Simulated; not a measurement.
# MoS2 sheet: levels of theory

Aim: for MoS2 sheet, compare levels of theory; the runs are relaxing the atoms and single point.

Program: an electronic-structure code. Level of theory: DFT PBE+D3(BJ), scalar-relativistic, plane waves, PAW, and further levels as typed in the inputs. These are calculated values, not measurements.

## (1) The system as given

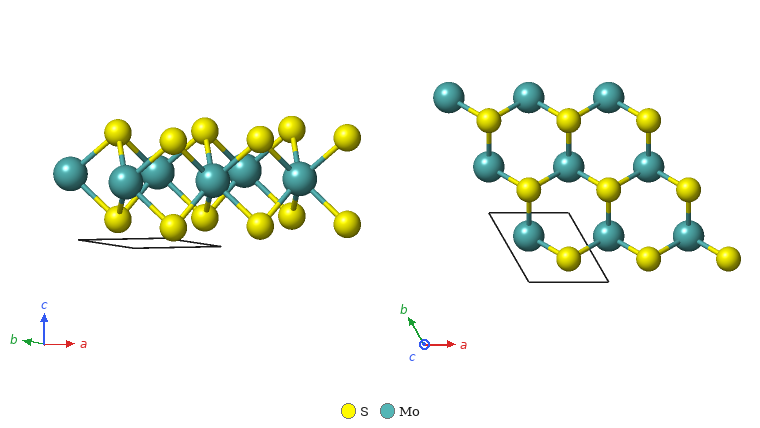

The starting structure, seen from the side (left, normal up) and from above (right) (sulfur yellow, molybdenum teal). 3×3×1 cells are drawn.

Structure file:

```
S Mo
1.0
     3.16000    0.00000    0.00000
    -1.58000    2.73664    0.00000
     0.00000    0.00000   21.13000
S Mo
2 1
Direct
  0.66667 0.33333 0.42593
  0.66667 0.33333 0.57407
  0.33333 0.66667 0.50000
```

## (2) Relaxing the atoms: MoS2 sheet, no spin

input.yaml

```yaml
crystal:
  lattice:
    - [3.16, 0.0, 0.0]
    - [-1.58, 2.736640276, 0.0]
    - [0.0, 0.0, 21.13]
  atoms:
    - { symbol: S, position: [0.6666666667, 0.3333333333, 0.42593469] }
    - { symbol: Mo, position: [0.3333333333, 0.6666666667, 0.5] }
    - { symbol: S, position: [0.6666666667, 0.3333333333, 0.57406531] }
  periodic: [true, true, false]
scf:
  occupations: { method: gaussian, width: 0.02 }
  n_extra_bands: 6
output:
  forces: true
  stress: false
  write_density: true
  write_potential: true
  elf: true
  volumetric_format: npy
kpoints:
  mp_grid: { grid: [12, 12, 1] }
hamiltonian:
  xc: pbe
  dispersion: d3bj
relax:
  f_tol: 0.004
  max_steps: 100
```

Started as:

```bash
$ dft run input.yaml --threads 4 --pin off --max-ram 14336MiB --backend cpu --events-out ev --progress --plain --runs-dir out
```

Log (excerpt; [...] marks lines left out):

```text
Warning: crystal.periodic: the lattice vector that does not repeat stood 0.000° off the slab's normal, 21.130 Å along it as the deck builds it. The run solves the slab on a vector along the normal, 30.060 Å long, with every atom where it was (on the deck's vector they left 18.00 Å outside [...]
Warning: RAYON_NUM_THREADS=4 ignored (pool sized by the plan → 4); use --threads N
[...]
scf.n_extra_bands = 6 over 13 filled bands (N_el = 26.0): the run solves 19 bands
[...]
Pseudopotentials: kind: paw
Pseudopotential: S, paw, valence charge 6, recommended cutoff 420 eV (normal), S.paw
Pseudopotential: Mo, paw, valence charge 14, recommended cutoff 420 eV (normal), Mo.paw
Functional definition: PBE
[...]
Crystal: 3 atoms, lattice volume = 259.952 Å³
Basis set: ecut = 420 eV, 5009 PW (Γ), exchange–correlation on 48×48×432 points (8 copies of the dense FFT grid, shifted against one another)
Bands: 19, of which v1, the nominal top of the filled ones, is band 13 counted from 1 (12 counted from 0)
Symmetry: 12 space group operations
Space group: P-6m2 (ITA 187), of the structure as read, at distance tolerance 6.4e-5 Å
k-points: 19 of 144 (time reversal used)
[...]
SCF iter   1: F=—  HF=-6763.754937 eV  |F-HF|=—  |Δ(HF+E_count)|=         —  Δρ=2.51e-3  dr2=5.76e-3  ethr=1.77e-3  ⟨swp⟩=17.7  Hψ=3970  notcnv=0
[...]
relax step   1: F+E_penalty+E_count = -6763.76385276 eV  Δ(F+E_penalty+E_count) = +0.000e0 eV  max|allowed force component| = 8.179e-3 eV/Å  Δτ_max = 0.0000 Å  (7 SCF iters, dr2 threshold 4.00e-7 eV, accepted)
[...]
relax step   2: F+E_penalty+E_count = -6763.76385572 eV  Δ(F+E_penalty+E_count) = -2.965e-6 eV  max|allowed force component| = 3.526e-3 eV/Å  Δτ_max = 0.0006 Å  (4 SCF iters, accepted)
NSCF: frozen V_eff on 19 k-points
[...]
SCF converged after 4 iterations
Free energy (F): -6763.763856 eV
[...]
E sigma→0 (E₀):  -6763.763856 eV
Fermi energy:    -5.052230 eV
[...]
--- Forces (eV/Å), atoms counted from 1 ---
  atom   1  S      0.00000000    -0.00000000     0.00352560
  atom   2  Mo    -0.00000000    -0.00000000     0.00000000
  atom   3  S     -0.00000000    -0.00000000    -0.00352560
[...]
--- Band table (eV; the first three rows and the last of 19) ---
  k-point 0: bands = ["-66.7672", "-40.9200", "-40.6867", "-40.6867", "-20.0793", "-18.7677", "-11.5905", "-8.5109", "-8.5109", "-7.7581", "-7.3888", "-7.3888", "-5.9869", "-3.1022", "-3.1022", "-2.8613", "-2.8613", "-0.4998", "-0.3603"]
[...]
--- Relaxed structure (2 steps of the walk, 2 accepted, 0 SCFs on fresh bases) ---
  F+E_penalty+E_count = -6763.76385572 eV   max|allowed force component| = 3.526e-3 eV/Å
  cell:  # Å, volume = 259.9524 Å³
    - [3.160000000023772, 0.0, 0.0]
    - [-1.580000000011886, 2.736640275979413, 0.0]
    - [0.0, 0.0, 30.060000001200002]
  atoms:
    - { symbol: S, position: [0.6666666666666666, 0.3333333333333333, 0.2993807310595452] }
    - { symbol: Mo, position: [0.3333333333333333, 0.6666666666666666, 0.35146373917425955] }
    - { symbol: S, position: [0.6666666666666666, 0.3333333333333333, 0.4035467472889739] }
```

Run time: 6.6 s. Hardware: 4 threads of AMD EPYC 7R43 (Zen 3), shared host; peak memory 0.59 GiB.

The steps of the relaxation:

```csv
step,E - E(step 1) (eV/cell),largest force component (eV/Å)
1,0.0000,0.0082
2,0.0000,0.0035
```

Step 1 is the start.

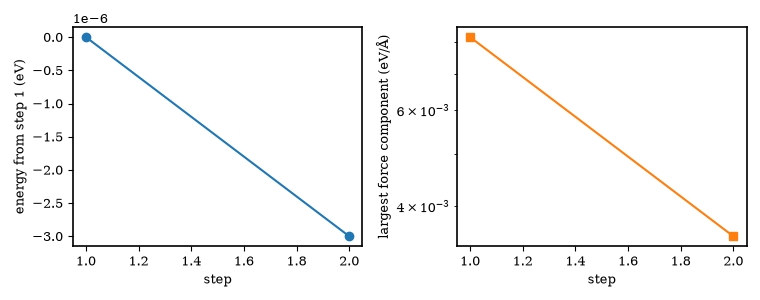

Energy and largest force along the relaxation.

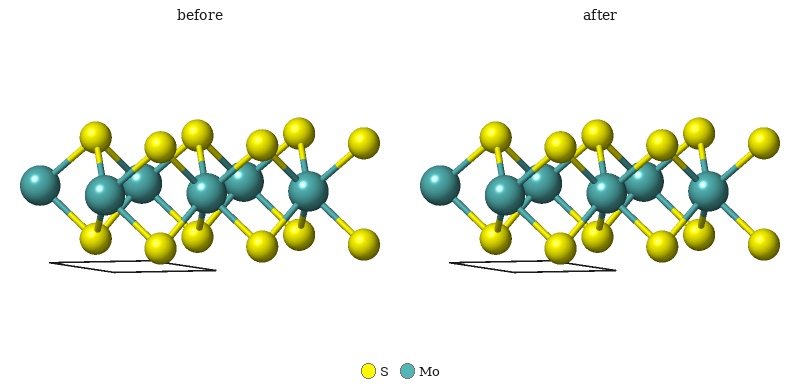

The structure before (left) and after (right) the relaxation, drawn at the same scale. The change is too small to see at this scale.

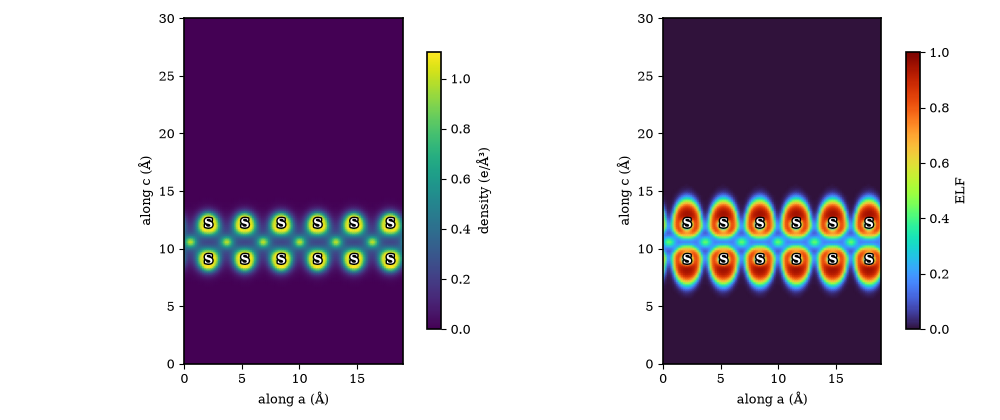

Density (left) and ELF (right) in a lattice plane of the grid's cell (edges 3.16 and 30.06 Å, at 0.333 of the third edge), which holds S. Only atoms in the plane are labelled. Both are smooth fields of the valence electrons: close to the nuclei they are not physical.

Maxima of ELF outside the ion cores: 0.95 beside S, off the lines to its neighbours, 0.8 Å from S; 0.86 on the S–Mo line, 0.8 Å from S; 0.46 between the atoms, 1.8 Å from Mo.

## (3) Single point: PBE

It takes the final geometry of step 2.

input.yaml

```yaml
crystal:
  lattice:
    - [3.16, 0.0, 0.0]
    - [-1.58, 2.736640276, 0.0]
    - [0.0, 0.0, 30.0600000012]
  atoms:
    - { symbol: S, position: [0.6666666667, 0.3333333333, 0.2993807311] }
    - { symbol: Mo, position: [0.3333333333, 0.6666666667, 0.3514637392] }
    - { symbol: S, position: [0.6666666667, 0.3333333333, 0.4035467473] }
  periodic: [true, true, false]
scf:
  occupations: { method: gaussian, width: 0.01 }
  n_extra_bands: 8
output:
  eigenvalues: true
  eigenstates:
    kpoints:
      - [0.333333, 0.333333, 0.0]
      - [0.0, 0.0, 0.0]
      - [0.166667, 0.166667, 0.0]
      - [0.175, 0.175, 0.0]
      - [0.183333, 0.183333, 0.0]
    top_band: c8
    e_range: [-2.5, 3]
kpoints:
  mp_grid: { grid: [12, 12, 1] }
hamiltonian:
  xc: pbe
```

Started as:

```bash
$ dft run input.yaml --threads 4 --pin off --max-ram 14336MiB --backend cpu --events-out ev --progress --plain --runs-dir out
```

Log (excerpt; [...] marks lines left out):

```text
Warning: RAYON_NUM_THREADS=4 ignored (pool sized by the plan → 4); use --threads N
scf.n_extra_bands = 8 over 13 filled bands (N_el = 26.0): the run solves 21 bands
[...]
[... 4 set-up lines as earlier in the session ...]
[...]
Crystal: 3 atoms, lattice volume = 259.952 Å³
Basis set: ecut = 420 eV, 5009 PW (Γ)
Bands: 21, of which v1, the nominal top of the filled ones, is band 13 counted from 1 (12 counted from 0)
[... 2 set-up lines as earlier in the session ...]
k-points: 19 of 144 (time reversal used)
[...]
SCF iter   1: F=—  HF=-6762.801085 eV  |F-HF|=—  |Δ(HF+E_count)|=         —  Δρ=2.51e-3  dr2=5.72e-3  ethr=1.77e-3  ⟨swp⟩=15.9  Hψ=4158  notcnv=0
[...]
SCF iter   8: F=-6762.810009 eV  HF=-6762.810009 eV  |F-HF|=3.36e-9  |Δ(HF+E_count)|=   5.92e-8  Δρ=1.70e-6  dr2=2.92e-9  ethr=3.85e-10  ⟨swp⟩=15.8  Hψ=2277  notcnv=0
[...]
NSCF: frozen V_eff on 5 k-points
SCF converged after 8 iterations
Free energy (F): -6762.810009 eV
[...]
E sigma→0 (E₀):  -6762.810009 eV
Fermi energy:    -5.052183 eV
[...]
--- Band table (eV; the first three rows and the last of 19) ---
  k-point 0: bands = ["-66.7672", "-40.9200", "-40.6867", "-40.6867", "-20.0792", "-18.7677", "-11.5905", "-8.5108", "-8.5108", "-7.7580", "-7.3888", "-7.3888", "-5.9869", "-3.1021", "-3.1021", "-2.8613", "-2.8613", "-0.4997 (-0.5025°)", "-0.3617 (-0.3683°)", "0.3717", "0.6440"]
[...]
  ° read free of the cell's end (the report's vacuum.weakly_bound_levels)
```

It took 5.3 s on 4 threads of AMD EPYC 7R43 (Zen 3), shared host; peak memory 0.57 GiB.

## (4) Single point: PBE with spin-orbit coupling

It takes the final geometry of step 2.

Edit input.yaml of step 3 so:

```diff
@@ -28 +28,5 @@
   xc: pbe
+  pseudopotentials: { kind: paw_fr }
+magnetization:
+  noncollinear: true
+  spin_orbit: true
```

Started as:

```bash
$ dft run input.yaml --threads 4 --pin off --max-ram 14336MiB --backend cpu --events-out ev --progress --plain --runs-dir out
```

Log (excerpt; [...] marks lines left out):

```text
[...]
NSCF: frozen V_eff on 5 k-points
SCF converged after 9 iterations
Magnetization: |M| = 0.0000 μB,  M = (+0.0000, +0.0000, +0.0000) μB
Absolute magnetization: 0.0000 μB (∫|m|)
  site 0: m = (+0.0000, +0.0000, +0.0000) μB, |m| = 0.0000 μB  (R = 0.99 Å)
  site 1: m = (+0.0000, +0.0000, +0.0000) μB, |m| = 0.0000 μB  (R = 0.99 Å)
  site 2: m = (+0.0000, +0.0000, +0.0000) μB, |m| = 0.0000 μB  (R = 0.99 Å)
Free energy (F): -6763.988466 eV
[...]
E sigma→0 (E₀):  -6763.988466 eV
Fermi energy:    -5.016000 eV
[...]
--- Band table (eV; the first three rows and the last of 19) ---
[...]
```

Wall time 22 s (4 threads of AMD EPYC 7R43 (Zen 3), shared host); peak memory 1.2 GiB.

(Continued in part 2 of 2.)
